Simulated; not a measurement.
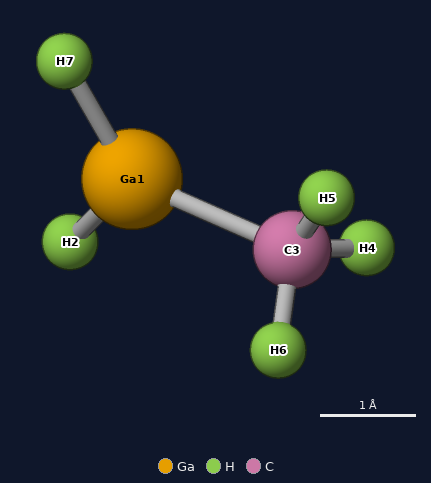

*The input geometry (ball-and-stick view, seen at a tilt; atoms are numbered from 1 in the order of the input). Sticks mark near contacts.*

## CH₅Ga: nudged elastic band

System: CH₅Ga.
Method: RKS B3LYP-D4/def2-SVP.

One setting was made poor on purpose. It belongs to a series of runs on one base structure; here: band between the two ends. Figures and captions count atoms from 1; the log counts them from 0 in places.

### The input
```yaml
crystal:
  periodic: [false, false, false]
  atoms:
    - { symbol: Ga, position_ang: [0.275425, -0.06635, 0.48361] }
    - { symbol: H, position_ang: [-0.134417, -0.451814, 1.959327] }
    - { symbol: C, position_ang: [2.192939, 0.062191, 0.006301] }
    - { symbol: H, position_ang: [2.695181, -0.89874, 0.211383] }
    - { symbol: H, position_ang: [2.355704, 0.328228, -1.048396] }
    - { symbol: H, position_ang: [2.685729, 0.817769, 0.642058] }
    - { symbol: H, position_ang: [-0.86046, 0.208617, -0.577084] }
basis:
  gaussian: { orbitals: def2-SVP }
hamiltonian:
  xc: b3lyp
  dispersion: d4
neb:
  order_check: false
  images: 2
  f_tol: 0.05
  max_iterations: 60
  climbing: true
  final_atoms:
    - { symbol: Ga, position_ang: [-1.2147207, -0.08917209, 0.41446608] }
    - { symbol: H, position_ang: [1.62033678, 0.14467106, 1.40305792] }
    - { symbol: C, position_ang: [2.23486987, 0.08403731, 0.49182566] }
    - { symbol: H, position_ang: [2.17606758, -0.92852809, 0.06801844] }
    - { symbol: H, position_ang: [1.87816722, 0.80896231, -0.25433254] }
    - { symbol: H, position_ang: [3.27839758, 0.31283177, 0.75169431] }
    - { symbol: H, position_ang: [-0.76301733, -0.33290127, -1.19753087] }
  initial_path:
    images:
      - { positions_ang: [[0.275425, -0.06635, 0.48361], [-0.134417, -0.451814, 1.959327], [2.192939, 0.062191, 0.006301], [2.695181, -0.89874, 0.211383], [2.355704, 0.328228, -1.048396], [2.685729, 0.817769, 0.642058], [-0.86046, 0.208617, -0.577084]] }
      - { positions_ang: [[0.09106521, -0.0452654, 0.16706996], [0.64817719, -0.1544188, 1.61329075], [2.16073372, 0.03530547, 0.26167407], [2.56527861, -0.97665243, 0.21597445], [2.11083637, 0.45922852, -0.74129193], [2.831123, 0.65974469, 0.86423909], [-1.19711309, 0.02195895, -0.70375739]] }
      - { positions_ang: [[-0.40565002, -0.05287277, 0.14402199], [1.23309511, 0.04440956, 1.42786772], [2.17471068, 0.04258758, 0.42351562], [2.3922408, -0.9865818, 0.16818626], [1.95165744, 0.61947329, -0.47660411], [3.02867919, 0.49143228, 0.90078453], [-1.1646322, -0.15854714, -0.91057302]] }
      - { positions_ang: [[-1.2147207, -0.08917209, 0.41446608], [1.62033678, 0.14467106, 1.40305792], [2.23486987, 0.08403731, 0.49182566], [2.17606758, -0.92852809, 0.06801844], [1.87816722, 0.80896231, -0.25433254], [3.27839758, 0.31283177, 0.75169431], [-0.76301733, -0.33290127, -1.19753087]] }
```

Run on 1 thread of Arm Neoverse V1, 24 GiB of memory available, shared host.

Launch command:
```bash
dft run input.yaml --threads 1 --pin off --max-ram 2048MiB --backend cpu --events-out ev --progress --plain --runs-dir out
```

### What the program printed
```
Engine: dft, aarch64-unknown-linux-gnu
Functional definition: B3LYP
  parameter a0 = 0.2
  parameter ax = 0.72
  parameter ac = 0.81
  exchange = (1 - a0 - ax)*slater_x + ax*b88_x + a0*exact_x
  correlation = (1 - ac)*vwn_rpa_c + ac*lyp_c
778 factors; integrals over basis functions are off by at most 3.2e-4 eV
mean field evaluation 1: about -53484.0147 eV, gradient 5.2e1 eV
mean field evaluation 2: about -53478.7831 eV, gradient 6.6e1 eV
mean field evaluation 4: about -53490.0200 eV, gradient 6.5e-1 eV
mean field evaluation 8: about -53490.0243 eV, gradient 1.2e-2 eV
mean field -53490.02426317 eV, -1965.7221348309 hartree, gradient 3.9e-5 eV, S^2 0.000000; 0 other end points of the search recorded, 0 dependent functions left out
the calculation of the forces begins
reference -53490.02448801 eV, -1965.7221430934 hartree; 21, 21 occupied and 50, 50 virtual orbitals, 778 factors
778 factors; integrals over basis functions are off by at most 1.1e-3 eV
mean field evaluation 16: about -53489.7185 eV, gradient 2.4e0 eV
mean field -53489.73756789 eV, -1965.7115989735 hartree, gradient 1.0e-5 eV, S^2 0.000000; 0 other end points of the search recorded, 0 dependent functions left out
the calculation of the forces begins
reference -53489.73779258 eV, -1965.7116072307 hartree; 21, 21 occupied and 50, 50 virtual orbitals, 778 factors
NEB end point (image 0): max|allowed force component| = 2.149e-3 eV/Å (the criterion of neb.relax_end_points is 1.000e-2)
NEB end point (image 3): max|allowed force component| = 1.773e-2 eV/Å (the criterion of neb.relax_end_points is 1.000e-2)
778 factors; integrals over basis functions are off by at most 3.1e-4 eV
mean field evaluation 32: about -53487.4188 eV, gradient 2.0e0 eV
mean field -53487.42758159 eV, -1965.6267085427 hartree, gradient 1.5e-5 eV, S^2 0.000000; 0 other end points of the search recorded, 0 dependent functions left out
the calculation of the forces begins
reference -53487.42780264 eV, -1965.6267166662 hartree; 21, 21 occupied and 50, 50 virtual orbitals, 778 factors
780 factors; integrals over basis functions are off by at most 7.1e-4 eV
mean field -53486.49159350 eV, -1965.5923116150 hartree, gradient 4.9e-5 eV, S^2 0.000000; 0 other end points of the search recorded, 0 dependent functions left out
the calculation of the forces begins
reference -53486.49181061 eV, -1965.5923195935 hartree; 21, 21 occupied and 50, 50 virtual orbitals, 780 factors
NEB iter   1: max|band force component| = 7.540e0 eV/Å  barrier→ = 3.5295 eV  barrier← = 3.2338 eV  Δτ_max = 0.1961 Å  (100 SCF iters)
these checks for a lower state are left out or cut short: starts, cluster_reference, orbital_swaps, neighbouring_geometries, increment
778 factors; integrals over basis functions are off by at most 3.3e-4 eV
mean field evaluation 64: about -53488.5676 eV, gradient 3.2e-1 eV
mean field -53488.56852013 eV, -1965.6686372607 hartree, gradient 1.8e-5 eV, S^2 0.000000; 0 other end points of the search recorded, 0 dependent functions left out
the calculation of the forces begins
reference -53488.56873743 eV, -1965.6686452466 hartree; 21, 21 occupied and 50, 50 virtual orbitals, 778 factors
these checks for a lower state are left out or cut short: starts, cluster_reference, orbital_swaps, neighbouring_geometries, increment
779 factors; integrals over basis functions are off by at most 9.0e-4 eV
mean field -53488.01615187 eV, -1965.6483381018 hartree, gradient 7.3e-6 eV, S^2 0.000000; 0 other end points of the search recorded, 0 dependent functions left out
the calculation of the forces begins
reference -53488.01636991 eV, -1965.6483461145 hartree; 21, 21 occupied and 50, 50 virtual orbitals, 779 factors
NEB iter   2: max|band force component| = 3.879e0 eV/Å  barrier→ = 2.0137 eV  barrier← = 1.7180 eV  Δτ_max = 0.1967 Å  (56 SCF iters)
[... from here on the SCF iterations and repeated set-up lines of each step are left out, up to the last step ...]
NEB iter   3: max|band force component| = 1.538e0 eV/Å  barrier→ = 1.3137 eV  barrier← = 1.0180 eV  Δτ_max = 0.1353 Å  (52 SCF iters)
NEB iter   4: max|band force component| = 5.950e-1 eV/Å  barrier→ = 1.2197 eV  barrier← = 0.9240 eV  Δτ_max = 0.0642 Å  (51 SCF iters)
NEB iter   5: max|band force component| = 1.701e0 eV/Å  barrier→ = 1.1720 eV  barrier← = 0.8763 eV  CI = image 1  Δτ_max = 0.1890 Å  (49 SCF iters)
NEB iter   6: max|band force component| = 1.654e0 eV/Å  barrier→ = 1.8657 eV  barrier← = 1.5700 eV  CI = image 1  Δτ_max = 0.1930 Å  (56 SCF iters)
NEB iter   7: max|band force component| = 1.616e0 eV/Å  barrier→ = 2.5909 eV  barrier← = 2.2952 eV  CI = image 1  Δτ_max = 0.2000 Å  (59 SCF iters)
NEB iter   8: max|band force component| = 1.076e0 eV/Å  barrier→ = 2.7919 eV  barrier← = 2.4962 eV  CI = image 1  Δτ_max = 0.1018 Å  (57 SCF iters)
NEB iter   9: max|band force component| = 5.552e-1 eV/Å  barrier→ = 2.7219 eV  barrier← = 2.4263 eV  CI = image 1  Δτ_max = 0.1304 Å  (54 SCF iters)
NEB iter  10: max|band force component| = 3.009e-1 eV/Å  barrier→ = 2.7029 eV  barrier← = 2.4073 eV  CI = image 1  Δτ_max = 0.0709 Å  (55 SCF iters)
NEB iter  11: max|band force component| = 8.369e-2 eV/Å  barrier→ = 2.6912 eV  barrier← = 2.3956 eV  CI = image 1  Δτ_max = 0.0144 Å  (49 SCF iters)
NEB iter  12: max|band force component| = 4.389e-2 eV/Å  barrier→ = 2.6903 eV  barrier← = 2.3946 eV  CI = image 1  Δτ_max = 0.0447 Å  (49 SCF iters)
NEB iter  13: max|band force component| = 6.413e-2 eV/Å  barrier→ = 2.6896 eV  barrier← = 2.3939 eV  CI = image 1  Δτ_max = 0.0223 Å  (27 SCF iters)
NEB iter  14: max|band force component| = 5.541e-2 eV/Å  barrier→ = 2.6890 eV  barrier← = 2.3934 eV  CI = image 1  Δτ_max = 0.0223 Å  (52 SCF iters)
these checks for a lower state are left out or cut short: starts, cluster_reference, orbital_swaps, neighbouring_geometries, increment
778 factors; integrals over basis functions are off by at most 5.1e-4 eV
mean field -53487.32776938 eV, -1965.6230405118 hartree, gradient 8.9e-6 eV, S^2 0.000000; 0 other end points of the search recorded, 0 dependent functions left out
the calculation of the forces begins
reference -53487.32798175 eV, -1965.6230483162 hartree; 21, 21 occupied and 50, 50 virtual orbitals, 778 factors
these checks for a lower state are left out or cut short: starts, cluster_reference, orbital_swaps, neighbouring_geometries, increment
778 factors; integrals over basis functions are off by at most 1.1e-3 eV
mean field -53489.56600442 eV, -1965.7052941326 hartree, gradient 5.7e-5 eV, S^2 0.000000; 0 other end points of the search recorded, 0 dependent functions left out
the calculation of the forces begins
reference -53489.56622375 eV, -1965.7053021927 hartree; 21, 21 occupied and 50, 50 virtual orbitals, 778 factors
778 factors; integrals over basis functions are off by at most 1.1e-3 eV
mean field evaluation 224: about -53482.1595 eV, gradient 5.3e1 eV
mean field -53489.56600442 eV, -1965.7052941326 hartree, gradient 5.7e-5 eV, S^2 0.000000; 1 other end points of the search recorded, 0 dependent functions left out
the calculation of the forces begins
reference -53489.56622375 eV, -1965.7053021927 hartree; 21, 21 occupied and 50, 50 virtual orbitals, 778 factors
778 factors; integrals over basis functions are off by at most 5.1e-4 eV
mean field -53487.32776938 eV, -1965.6230405118 hartree, gradient 8.9e-6 eV, S^2 0.000000; 1 other end points of the search recorded, 0 dependent functions left out
the calculation of the forces begins
reference -53487.32798175 eV, -1965.6230483162 hartree; 21, 21 occupied and 50, 50 virtual orbitals, 778 factors
NEB iter  15: max|band force component| = 2.827e-2 eV/Å  barrier→ = 2.6888 eV  barrier← = 2.3931 eV  CI = image 1  Δτ_max = 0.0000 Å  (100 SCF iters)
```

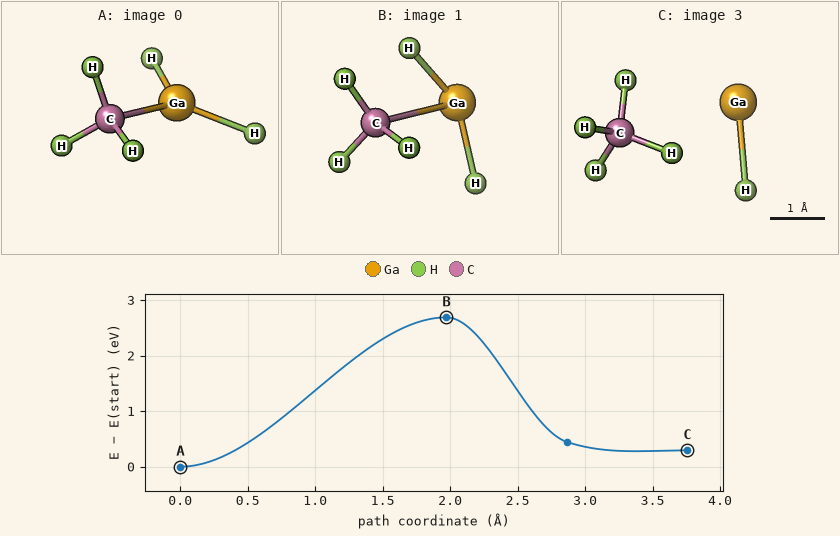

*Images of the last band (counted from 0; ball-and-stick, seen at a tilt) above the energy along the path; the line is a cubic interpolation that uses the forces.*

The highest image is number 1, 2.689 eV above the start and 2.393 eV above the end (the climbing image); the end lies 0.296 eV above the start. The path is 3.76 Å long. The band converged in 15 iterations.

```
Total energy: -53487.48104913 eV, -1965.6286734389 hartree
Atom 0 at    -0.277318     0.009435     0.604580 Å, force     0.003562     0.005239     0.021446 eV/Å
Atom 1 at     0.879649     0.296333     1.594036 Å, force    -0.005727     0.002003     0.005086 eV/Å
Atom 2 at     2.043770     0.023878     0.190104 Å, force     0.010372    -0.017698    -0.013820 eV/Å
Atom 3 at     2.211657    -0.994503    -0.194903 Å, force    -0.002025     0.002439     0.004357 eV/Å
Atom 4 at     2.130079     0.767509    -0.617619 Å, force     0.001574     0.007000     0.006018 eV/Å
Atom 5 at     2.761404     0.247433     0.990984 Å, force    -0.001111     0.006049    -0.001803 eV/Å
Atom 6 at    -0.539140    -0.350185    -0.889982 Å, force    -0.006645    -0.005031    -0.021284 eV/Å
Dipole moment:     0.039216    -0.010748    -0.054243 e Å
this run last wrote the band of iteration 15 to [file]; this run last wrote the band within `neb.f_tol` of iteration 12 to [file]
```

### The last band as extended XYZ (Å, eV, eV/Å)
```
7
Properties=species:S:1:pos:R:3:forces:R:3 image=0 energy=-53490.16965
Ga    0.2754   -0.0664    0.4836    0.0021   0.0000   0.0001
H    -0.1344   -0.4518    1.9593    0.0002  -0.0002   0.0008
C     2.1929    0.0622    0.0063   -0.0010  -0.0001   0.0007
H     2.6952   -0.8987    0.2114   -0.0004   0.0011  -0.0008
H     2.3557    0.3282   -1.0484    0.0002  -0.0005   0.0018
H     2.6857    0.8178    0.6421   -0.0004  -0.0006  -0.0013
H    -0.8605    0.2086   -0.5771   -0.0007   0.0003  -0.0013
7
Properties=species:S:1:pos:R:3:forces:R:3 image=1 energy=-53487.48084
Ga   -0.2773    0.0094    0.6046    0.0036   0.0052   0.0214
H     0.8796    0.2963    1.5940   -0.0057   0.0020   0.0051
C     2.0438    0.0239    0.1901    0.0104  -0.0177  -0.0138
H     2.2117   -0.9945   -0.1949   -0.0020   0.0024   0.0044
H     2.1301    0.7675   -0.6176    0.0016   0.0070   0.0060
H     2.7614    0.2474    0.9910   -0.0011   0.0060  -0.0018
H    -0.5391   -0.3502   -0.8900   -0.0066  -0.0050  -0.0213
7
Properties=species:S:1:pos:R:3:forces:R:3 image=2 energy=-53489.72355
Ga   -0.7777   -0.0350    0.6628   -0.6071  -0.0290   0.0579
H     1.2678    0.2333    1.1294    0.4742  -0.1126  -0.5528
C     2.0926    0.0788    0.3743    0.0459   0.0443   0.2415
H     2.1248   -0.9525   -0.0108   -0.1181   0.0676   0.1760
H     2.0224    0.7666   -0.4820   -0.1113   0.0332   0.1877
H     2.9941    0.2895    0.9578    0.2881   0.0143  -0.0330
H    -0.5137   -0.3807   -0.9543    0.0283  -0.0179  -0.0774
7
Properties=species:S:1:pos:R:3:forces:R:3 image=3 energy=-53489.87398
Ga   -1.2147   -0.0892    0.4145   -0.0008  -0.0017  -0.0003
H     1.6203    0.1447    1.4031    0.0043   0.0028   0.0047
C     2.2349    0.0840    0.4918    0.0052   0.0036  -0.0177
H     2.1761   -0.9285    0.0680   -0.0021   0.0014  -0.0005
H     1.8782    0.8090   -0.2543    0.0028  -0.0069   0.0043
H     3.2784    0.3128    0.7517   -0.0097  -0.0004   0.0079
H    -0.7630   -0.3329   -1.1975    0.0002   0.0012   0.0017
```

### Summary

```csv
quantity,value
outcome,converged
"barrier, forward",2.689 eV
"barrier, backward",2.393 eV
wall time,68 s
peak memory,0.14 GiB
```

### Remarks

A deliberately poor setting: few images. The order of the saddle point was not checked.
